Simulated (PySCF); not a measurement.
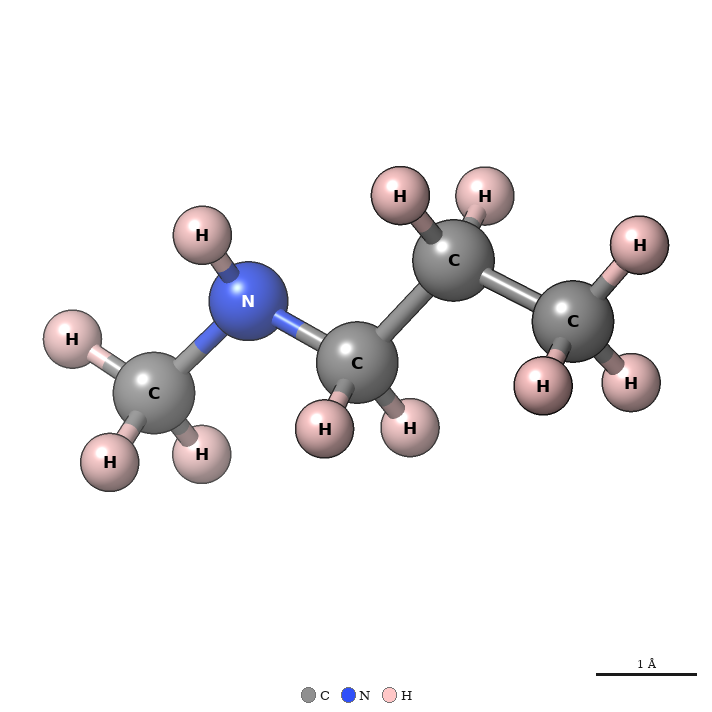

Atoms fade into the background with distance from the viewer. The geometry was computed by an optimisation with PBE0-D3(BJ)/def2-SVP. No frequency run is at hand to confirm it as a minimum. Masses are those of the most abundant isotopes; constants are for the rigid equilibrium geometry.

> Classify the rotor and give the rotational constants (MHz).

An asymmetric top (C1): A = 18966, B = 2047, C = 1945 MHz. Ray's parameter κ is −0.99, close to the prolate limit.

The PBE0-D3(BJ)/def2-SVP geometry optimisation behind this (16 atoms in its input) took 28 s (wall time) on one thread (processor not recorded).
